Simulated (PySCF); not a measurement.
The calculation's input:

```
{"job": {"kind": "uv", "xc": "wB97X-D", "basis": "def2-SVPD", "nstates": 8, "ntriplets": 3}, "charge": 0, "multiplicity": 1}
N     -3.285504    -1.170854    -0.677182
C     -2.231848    -0.780730    -0.459760
C     -0.939500    -0.236933    -0.193381
C     -0.813254     1.145974    -0.150405
P      0.688629     1.963505     0.159564
C      1.719141     0.579370     0.349009
C      1.255303    -0.716948     0.240266
Br     2.507429    -2.150599     0.473630
N      0.036712    -1.117571    -0.008719
H     -1.698587     1.744924    -0.319706
H      2.766904     0.742533     0.560721
```

Launched as:

```sh
OMP_NUM_THREADS=1 python probes_run.py task.json out
```

Geometry: GFN2-xTB.

Computed with wB97X-D/def2-SVPD, SCF density, gas phase (PySCF).

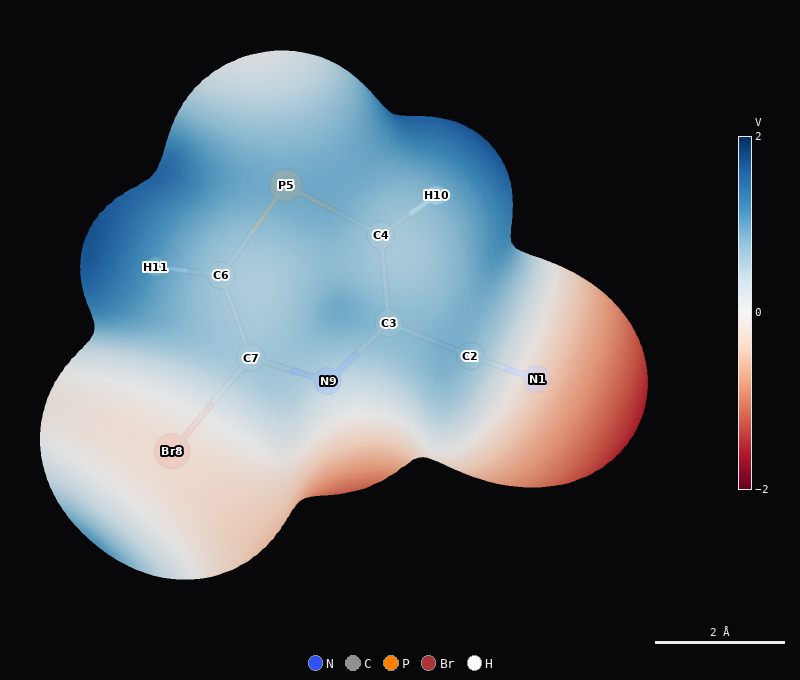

C$_{5}$H$_{2}$BrN$_{2}$P (SMILES N#Cc1cpcc(Br)n1). The electrostatic potential painted on the density surface at 0.002 e/bohr³, seen at a tilt; red is negative and blue positive.

### Where is the surface potential most negative and most positive?

The most negative region (about −1.6 V, or −37 kcal/mol for a unit charge) lies over N1, the most positive (about +1.7 V, or +39 kcal/mol for a unit charge) over H10 and H11. Br8 shows a σ-hole: about +1.1 V, or +25 kcal/mol for a unit charge at the tip opposite its bond, against about −0.3 V on its flanks. N1 is a likely acceptor of a hydrogen bond.

### How polar is the molecule by this calculation?

Its dipole moment is 4.55 D.

Cost: the TDDFT wB97X-D/def2-SVPD run behind this (11 atoms in its input) took 62 s on one thread of Arm Neoverse V1, with a peak memory of 0.98 GiB. The host was shared, so the time is rough.
